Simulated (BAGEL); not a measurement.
# C2H7AlO (SMILES [CH3][Al]([CH3])[OH]): a chain of runs

We compute the energy (HF/def2-SVP), then the energy (NEVPT2(2,2)/def2-SVP), then the energy (CASPT2(2,2)/def2-SVP) of C2H7AlO. 

The calculation is run with BAGEL 1.2.2.

1 further run of the same task is left out (set aside as unsound or not needed).

## 1. The structure to begin with

C2H7AlO: 11 atoms, total charge 0, spin state singlet. SMILES: `[CH3][Al]([CH3])[OH]`. The C3–H9 distance was set to 1.476 Å, away from the relaxed value.

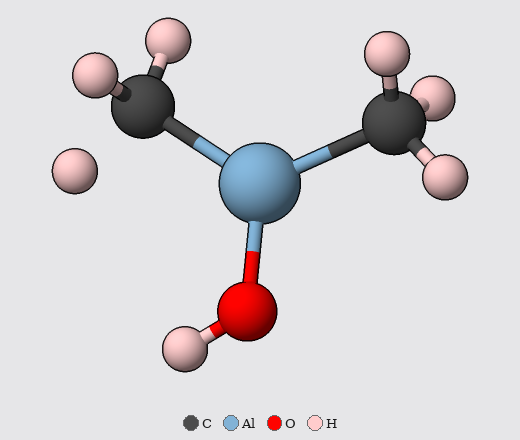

Viewed from a chosen angle; carbon dark grey, aluminium light blue, oxygen red, hydrogen pink.

## 2. The energy at HF/def2-SVP (density fitting with svp-jkfit) (run 1)

hf.json reads:

```json
{ "bagel": [

{
  "title": "molecule",
  "basis": "svp",
  "df_basis": "svp-jkfit",
  "geometry": [
    { "atom": "C", "xyz": [  0.37094379,  3.35048820, -2.34465123 ] },
    { "atom": "Al", "xyz": [ -0.03251274,  0.03212912, -0.81567383 ] },
    { "atom": "C", "xyz": [  1.41671823, -0.93522168,  2.43919045 ] },
    { "atom": "O", "xyz": [ -1.74554947, -2.09872605, -2.51982884 ] },
    { "atom": "H", "xyz": [  2.36214821,  3.90512282, -2.43781473 ] },
    { "atom": "H", "xyz": [ -0.58733633,  4.80557731, -1.22687823 ] },
    { "atom": "H", "xyz": [ -0.40308803,  3.41568375, -4.25705407 ] },
    { "atom": "H", "xyz": [  3.29302730, -1.77218138,  2.17727441 ] },
    { "atom": "H", "xyz": [ -0.13001316, -2.82532953,  3.78795602 ] },
    { "atom": "H", "xyz": [  1.66143776,  0.69410019,  3.68716558 ] },
    { "atom": "H", "xyz": [ -2.07190517, -3.77982642, -1.94743080 ] }
  ]
},
{
  "title": "hf",
  "charge": 0
},
{
  "title": "print",
  "file": "orbitals.molden",
  "orbitals": true
}

]}
```

On the command line:

```console
$ BAGEL_NUM_THREADS=1 BAGEL hf.json > hf.out
```

The log of the run:

```text
* using 1 threads per process

  ===============================================================
  ===============================================================

  *** Geometry ***

  { "atom" : "C", "xyz" : [      0.370944,      3.350488,     -2.344651 ] },
  { "atom" : "Al", "xyz" : [     -0.032513,      0.032129,     -0.815674 ] },
  { "atom" : "C", "xyz" : [      1.416718,     -0.935222,      2.439190 ] },
  { "atom" : "O", "xyz" : [     -1.745549,     -2.098726,     -2.519829 ] },
  { "atom" : "H", "xyz" : [      2.362148,      3.905123,     -2.437815 ] },
  { "atom" : "H", "xyz" : [     -0.587336,      4.805577,     -1.226878 ] },
  { "atom" : "H", "xyz" : [     -0.403088,      3.415684,     -4.257054 ] },
  { "atom" : "H", "xyz" : [      3.293027,     -1.772181,      2.177274 ] },
  { "atom" : "H", "xyz" : [     -0.130013,     -2.825330,      3.787956 ] },
  { "atom" : "H", "xyz" : [      1.661438,      0.694100,      3.687166 ] },
  { "atom" : "H", "xyz" : [     -2.071905,     -3.779826,     -1.947431 ] },

  Number of auxiliary basis functions:      481

  Since a DF basis is specified, we compute 2- and 3-index integrals:
    o Being stored without compression. Storage requirement is 0.035 GB

  Number of basis functions:       95
  Number of electrons      :       40

    * METHOD: MOLECULE                             0.27

  *** RHF ***

  === Nuclear Repulsion ===
   153.3731574227

      * DIIS with orbital gradients will be used.

  === RHF iteration (svp) ===
      0       -396.13704204          0.02041838           0.08
      1       -396.33080597          0.01219827           0.07
      2       -396.41546616          0.00167059           0.07
      3       -396.41753061          0.00067318           0.07
      4       -396.41786245          0.00007924           0.07
      5       -396.41787273          0.00002379           0.07
      6       -396.41787350          0.00000982           0.08
      7       -396.41787362          0.00000215           0.07
      8       -396.41787363          0.00000074           0.05
      9       -396.41787363          0.00000020           0.05
     10       -396.41787363          0.00000007           0.05
     11       -396.41787363          0.00000003           0.05
     12       -396.41787363          0.00000001           0.05
    * SCF iteration converged.

    * Permanent dipole moment:
           (   -0.272797,     0.117296,    -0.397998) a.u.

    * METHOD: HF                                   1.05

    * METHOD: PRINT                                0.01

  ===============================================================
```

Run time: 1.7 s. Hardware: 1 thread of Intel Xeon 6975P-C (Granite Rapids), shared host; peak memory 0.14 GiB.

## 3. A single-point energy at NEVPT2(2,2)/def2-SVP (density fitting with svp-jkfit) (run 2)

nevpt2.json reads:

```json
{ "bagel" : [

{
  "title" : "molecule",
  "basis" : "svp",
  "df_basis" : "svp-jkfit",
  "angstrom" : "false",
  "geometry" : [
    { "atom" : "C", "xyz" : [  0.37094379,  3.35048820, -2.34465123 ] },
    { "atom" : "Al", "xyz" : [ -0.03251274,  0.03212912, -0.81567383 ] },
    { "atom" : "C", "xyz" : [  1.41671823, -0.93522168,  2.43919045 ] },
    { "atom" : "O", "xyz" : [ -1.74554947, -2.09872605, -2.51982884 ] },
    { "atom" : "H", "xyz" : [  2.36214821,  3.90512282, -2.43781473 ] },
    { "atom" : "H", "xyz" : [ -0.58733633,  4.80557731, -1.22687823 ] },
    { "atom" : "H", "xyz" : [ -0.40308803,  3.41568375, -4.25705407 ] },
    { "atom" : "H", "xyz" : [  3.29302730, -1.77218138,  2.17727441 ] },
    { "atom" : "H", "xyz" : [ -0.13001316, -2.82532953,  3.78795602 ] },
    { "atom" : "H", "xyz" : [  1.66143776,  0.69410019,  3.68716558 ] },
    { "atom" : "H", "xyz" : [ -2.07190517, -3.77982642, -1.94743080 ] }
  ]
},
{ "title" : "hf" },
{ "title" : "nevpt2", "nstate" : 1, "nact" : 2, "nclosed" : 19, "active" : [18, 23], "maxiter" : 200, "natocc" : "true", "ncore" : 8 },
{ "title" : "print", "file" : "orbitals.molden", "orbitals" : "true" }

]}
```

On the command line:

```console
$ BAGEL_NUM_THREADS=1 BAGEL nevpt2.json > nevpt2.out
```

The log of the run:

```text
* using 1 threads per process

  ===============================================================
  ===============================================================

  *** Geometry ***

  { "atom" : "C", "xyz" : [      0.370944,      3.350488,     -2.344651 ] },
  { "atom" : "Al", "xyz" : [     -0.032513,      0.032129,     -0.815674 ] },
  { "atom" : "C", "xyz" : [      1.416718,     -0.935222,      2.439190 ] },
[... 7 lines of this table left out ...]
  { "atom" : "H", "xyz" : [     -2.071905,     -3.779826,     -1.947431 ] },

  Number of auxiliary basis functions:      481

  Since a DF basis is specified, we compute 2- and 3-index integrals:
    o Being stored without compression. Storage requirement is 0.035 GB

  Number of basis functions:       95
  Number of electrons      :       40

    * METHOD: MOLECULE                             0.27

  *** RHF ***

  === Nuclear Repulsion ===
   153.3731574227

      * DIIS with orbital gradients will be used.

  === RHF iteration (svp) ===
      0       -396.13704204          0.02041838           0.08
      1       -396.33080597          0.01219827           0.07
      2       -396.41546616          0.00167059           0.08
[... 9 lines of this table left out ...]
     12       -396.41787363          0.00000001           0.07
    * SCF iteration converged.

    * Permanent dipole moment:
           (   -0.272797,     0.117296,    -0.397998) a.u.

    * METHOD: HF                                   1.16

    * freezing 8 orbitals
  ---------------------------
      CASSCF calculation
  ---------------------------

    ==== Active orbitals : =====
         Orbital 18
         Orbital 23
    ============================

    * nstate   :      1
    * nclosed  :     19
    * nact     :      2
    * nvirt    :     74
  === CASSCF iteration (svp) ===

    * Using the second-order algorithm

      0  0      -396.41830810     1.06e-04      0.03

      1  0      -396.42777153     1.09e-03      0.43
[... 17 lines of this table left out ...]
     10  0      -396.44434944     6.32e-09      0.23

    * Second-order optimization converged. *

     guess   0:   closed 1.                   open ..

  === FCI iteration ===

      0  0      -396.41710551     8.07e-02      0.00
      1  0      -396.44434898     2.70e-04      0.00
      2  0 *    -396.44434944     1.39e-16      0.00

     * ci vector, state   0, <S^2> = 0.0000
       2.     0.9860362936
       .2    -0.1665305610

  === DF-NEVPT2 calculation ===

    * 3-index integral transformation done
    * assembly done

      NEVPT2 correlation energy:   -0.5254656685      0.17

          (+0)     -0.4738938416
          (+0)'    -0.0152960929
          (+1)     -0.0049753018
          (+1)'    -0.0000000000
          (+2)     -0.0003463374
          (-1)     -0.0243357010
          (-1)'     0.0000000000
          (-2)     -0.0066183938

      NEVPT2 total energy:       -396.9698151053

    * METHOD: NEVPT2                               4.08

    * METHOD: PRINT                                0.01

  ===============================================================
```

Wall time 6 s (1 thread of Intel Xeon 6975P-C (Granite Rapids), shared host); peak memory 0.14 GiB.

## 4. A single-point energy at CASPT2(2,2)/def2-SVP (density fitting with svp-jkfit) (run 3)

input.json reads:

```json
{ "bagel": [

{
  "title": "molecule",
  "basis": "svp",
  "df_basis": "svp-jkfit",
  "geometry": [
    { "atom": "C", "xyz": [  0.37094379,  3.35048820, -2.34465123 ] },
    { "atom": "Al", "xyz": [ -0.03251274,  0.03212912, -0.81567383 ] },
    { "atom": "C", "xyz": [  1.41671823, -0.93522168,  2.43919045 ] },
    { "atom": "O", "xyz": [ -1.74554947, -2.09872605, -2.51982884 ] },
    { "atom": "H", "xyz": [  2.36214821,  3.90512282, -2.43781473 ] },
    { "atom": "H", "xyz": [ -0.58733633,  4.80557731, -1.22687823 ] },
    { "atom": "H", "xyz": [ -0.40308803,  3.41568375, -4.25705407 ] },
    { "atom": "H", "xyz": [  3.29302730, -1.77218138,  2.17727441 ] },
    { "atom": "H", "xyz": [ -0.13001316, -2.82532953,  3.78795602 ] },
    { "atom": "H", "xyz": [  1.66143776,  0.69410019,  3.68716558 ] },
    { "atom": "H", "xyz": [ -2.07190517, -3.77982642, -1.94743080 ] }
  ]
},
{
  "title": "hf"
},
{
  "title": "casscf",
  "nstate": 1,
  "nact": 2,
  "nclosed": 19,
  "active": [18, 23],
  "maxiter": 200,
  "natocc": "true"
},
{
  "title": "print",
  "file": "orbitals.molden",
  "orbitals": "true"
},
{
  "title": "smith",
  "method": "caspt2",
  "ms": "true",
  "xms": "true",
  "sssr": "true",
  "shift": 0.2,
  "shift_imag": "true",
  "ncore": 8
}

]}
```

On the command line:

```console
$ BAGEL_NUM_THREADS=1 BAGEL input.json > input.out
```

The log of the run:

```text
* using 1 threads per process

  ===============================================================
  ===============================================================

  *** Geometry ***

  { "atom" : "C", "xyz" : [      0.370944,      3.350488,     -2.344651 ] },
  { "atom" : "Al", "xyz" : [     -0.032513,      0.032129,     -0.815674 ] },
  { "atom" : "C", "xyz" : [      1.416718,     -0.935222,      2.439190 ] },
[... 7 lines of this table left out ...]
  { "atom" : "H", "xyz" : [     -2.071905,     -3.779826,     -1.947431 ] },

  Number of auxiliary basis functions:      481

  Since a DF basis is specified, we compute 2- and 3-index integrals:
    o Being stored without compression. Storage requirement is 0.035 GB

  Number of basis functions:       95
  Number of electrons      :       40

    * METHOD: MOLECULE                             0.27

  *** RHF ***

  === Nuclear Repulsion ===
   153.3731574227

      * DIIS with orbital gradients will be used.

[... 6 lines left out ...]
    * SCF iteration converged.
[... 1 line left out ...]
    * Permanent dipole moment:
[... 27 lines left out ...]
    * Second-order optimization converged. *
[... 9 lines left out ...]
     * ci vector, state   0, <S^2> = 0.0000
[... 16 lines left out ...]
    * Zeroth order energy : state  0       -0.8836309483
[... 3 lines left out ...]
      -------------------------------------------  CASPT2 iteration  ---------------------------------------------------
       #      aibj      arbs      arbi      airj      risj      airs      arst      rist         Etot      error   time
      ------------------------------------------------------------------------------------------------------------------

       0  -0.47226  -0.00793  -0.02490  -0.00533  -0.00049  -0.01351  -0.00000  -0.00000   -0.5244225  0.0010974   0.11
       1  -0.47237  -0.00797  -0.02498  -0.00541  -0.00053  -0.01380  -0.00000  -0.00000   -0.5250624  0.0001943   0.09
       2  -0.47238  -0.00797  -0.02497  -0.00542  -0.00053  -0.01382  -0.00000  -0.00000   -0.5250856  0.0000387   0.10
       3  -0.47238  -0.00797  -0.02498  -0.00542  -0.00053  -0.01382  -0.00000  -0.00000   -0.5250863  0.0000079   0.10
       4  -0.47238  -0.00797  -0.02498  -0.00542  -0.00053  -0.01382   0.00000  -0.00000   -0.5250864  0.0000014   0.10
       5  -0.47238  -0.00797  -0.02498  -0.00542  -0.00053  -0.01382  -0.00000  -0.00000   -0.5250864  0.0000003   0.11

      ------------------------------------------------------------------------------------------------------------------

    * CASPT2 energy : state  0     -396.9720486852
        w/o shift correction       -396.9694357991
        reference weight              0.8543957994

    * METHOD: SMITH                                0.85

  ===============================================================
```

Wall time 6 s (1 thread of Intel Xeon 6975P-C (Granite Rapids), shared host); peak memory 0.24 GiB.

## 5. Outcome

| quantity | value |
| --- | --- |
| run 1, HF/def2-SVP: total energy | -396.41787 Eh |
| run 1, HF/def2-SVP: dipole moment | 1.26 D |
| run 1, HF/def2-SVP: HOMO energy | -10.77 eV |
| run 1, HF/def2-SVP: LUMO energy | 2.81 eV |
| run 1, HF/def2-SVP: HOMO–LUMO gap | 13.58 eV |
| run 2, NEVPT2(2,2)/def2-SVP: total energy | -396.96982 Eh |
| run 3, CASPT2(2,2)/def2-SVP: total energy | -396.97205 Eh |
